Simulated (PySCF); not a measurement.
# C₇H₁₆O₂ (SMILES CC(C)(O)CC(C)(C)O): what the fields show

Input

```
{"job": {"xc": "PBE0", "basis": "6-31G*", "kind": "nmr", "pop": true}, "charge": 0, "multiplicity": 1}
C     -2.219168    -1.301797     0.005763
C     -1.125591    -0.338839     0.485153
C     -1.772677     0.958189     0.989540
O     -0.388893    -0.955555     1.540374
C     -0.161834    -0.041535    -0.682066
C      1.270903     0.407668    -0.286163
C      2.171134    -0.824756    -0.124916
C      1.831622     1.321012    -1.378481
O      1.278796     1.161394     0.908992
H     -2.711772    -0.906147    -0.877877
H     -2.967553    -1.446033     0.784234
H     -1.782427    -2.267748    -0.239132
H     -2.365323     0.764043     1.883143
H     -2.427558     1.368848     0.225954
H     -1.008047     1.692514     1.227236
H     -1.011344    -1.207487     2.231021
H     -0.626355     0.736512    -1.288495
H     -0.065677    -0.935372    -1.299060
H      3.149287    -0.515452     0.236751
H      1.731786    -1.511857     0.593545
H      2.294466    -1.335706    -1.076245
H      1.258360     2.243646    -1.414821
H      2.864594     1.569480    -1.151014
H      1.785537     0.829676    -2.346290
H      0.986799     0.559446     1.607958
```

Command:

```sh
OMP_NUM_THREADS=1 python ens_run.py task.json out
```

Geometry: GFN2-xTB.

Computed with PBE0/6-31G*, SCF density, gas phase, non-relativistic (PySCF).

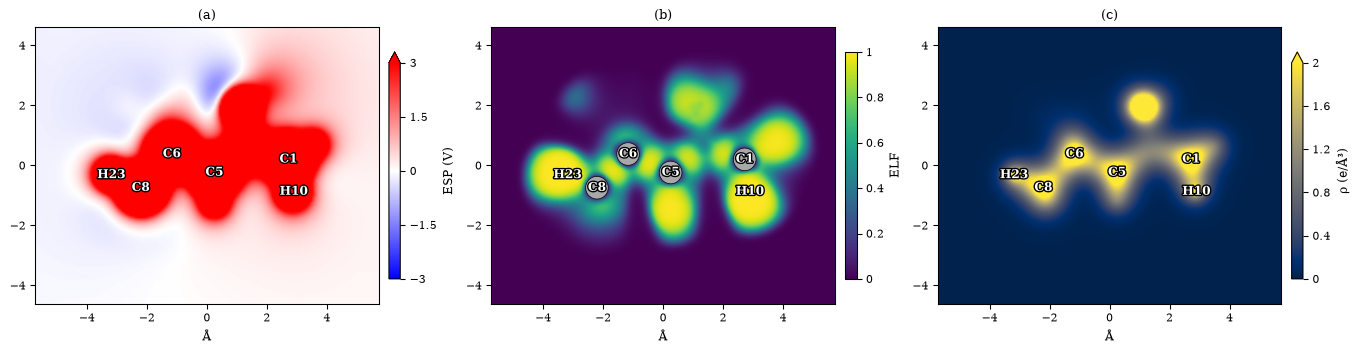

Figure 1. (a) molecular electrostatic potential; (b) electron localisation function; (c) electron density on the plane of atoms C6, C8 and H23. Grey discs cover the atomic cores in the ELF map.

Question: What do the fields say about this system?

Answer: The section cuts through C and H sites.
C–C (1.53 Å): ρ at the midpoint is about 1.7 e/Å³; the ELF peaks at about 0.95 between the atoms: localised, covalent bonding.
C–H (1.09 Å): ρ at the midpoint is about 2 e/Å³; the ELF climbs to about 1 towards the hydrogen, as it does in any bond to H; an ordinary covalent bond to hydrogen.
The ELF also peaks beside O4, away from the bonds: lone-pair regions.
In this plane, outside the dense part of the molecule, the potential is most negative (−1.3 V) near O4, which lies off the plane.

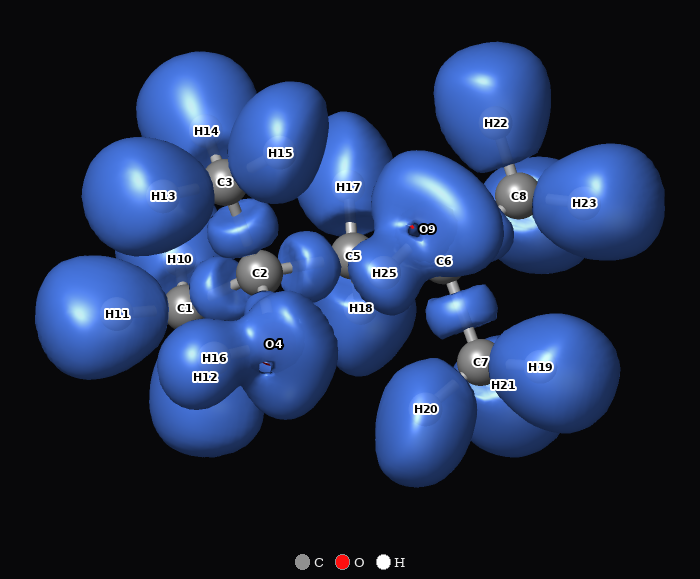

Figure 2. Isosurface of the electron localisation function at 0.75 (blue), seen at a tilt. Only the valence region is drawn (cores and ρ < 0.01 e/Å³ removed).

Question: Describe the localisation domains.

Answer: The ELF exceeds this value in six regions between bonded C–C atoms (shared pairs), 14 regions around hydrogen nuclei and two joined regions spread over several atoms (H, O), in which their bonds and any lone pairs are merged. Along the contacts the grid gives the following. C–O (1.41 Å): the ELF peaks at about 0.90 between the atoms (a polar covalent bond).

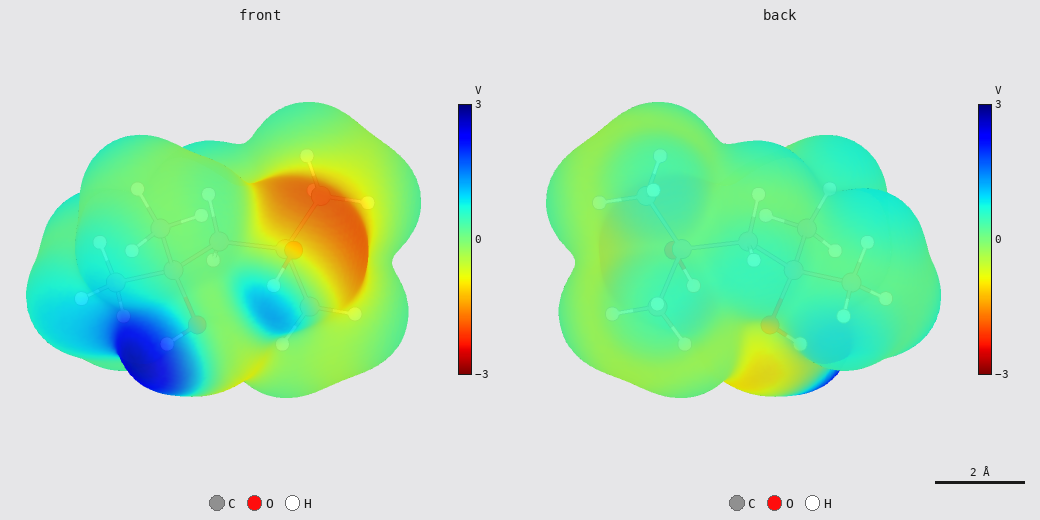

Figure 3. The electrostatic potential painted on the density surface at 0.002 e/bohr³, seen from the front and from behind; the colour scale runs from red (negative) to blue (positive).

Question: Describe the electrostatic potential map.

Answer: The most negative region (about −1.9 V) lies over O9, the most positive (about +2.5 V) over H16. O9 is a likely acceptor of a hydrogen bond.

Question: What dipole moment does the calculation give?

Answer: Its dipole moment is 2.59 D.

Timing: the PBE0/6-31G* NMR shielding run behind this (25 atoms in its input) took 1.7 min of wall time on one thread of AMD EPYC, with a peak memory of 0.83 GiB. The host was shared with other jobs, which can slow a run.
